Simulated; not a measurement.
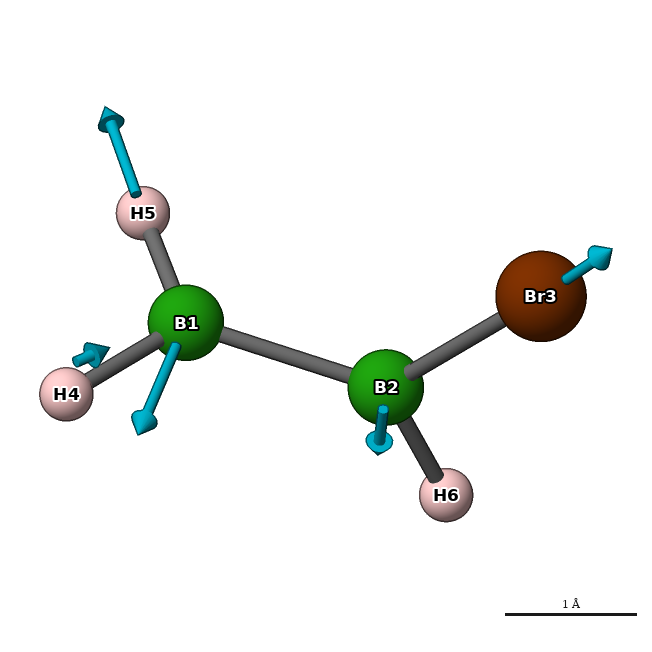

Arrows show the forces on the atoms, 0.3 Å of arrow for 1 eV/Å; forces under a tenth of the largest aren't drawn. Level of theory: RHF-CCSD(T) (core and filled d shells frozen)/def2-TZVPP.

On which atom is the force largest, and how large is it?

Answer. On B1: 3.47 eV/Å.

Which bond do the forces act along most?

Answer. B1–H5, now 1.097 Å: the forces push its atoms apart, so a first step downhill lengthens it.

List the force components in the frame of the picture (x right, y up, z towards the viewer), in eV/Å.

| atom | Fx | Fy | Fz |
| --- | --- | --- | --- |
| B1 | −0.99 | −2.31 | 2.38 |
| B2 | −0.14 | −1.21 | −1.53 |
| Br3 | 1.21 | 0.81 | 1.39 |
| H4 | 0.90 | 0.38 | −0.57 |
| H5 | −0.81 | 2.28 | −1.77 |
| H6 | −0.16 | 0.05 | 0.10 |

Cost: the run behind this (6 atoms in its input) took 14 s (wall time) on 4 threads (processor not recorded). The program was a development build.
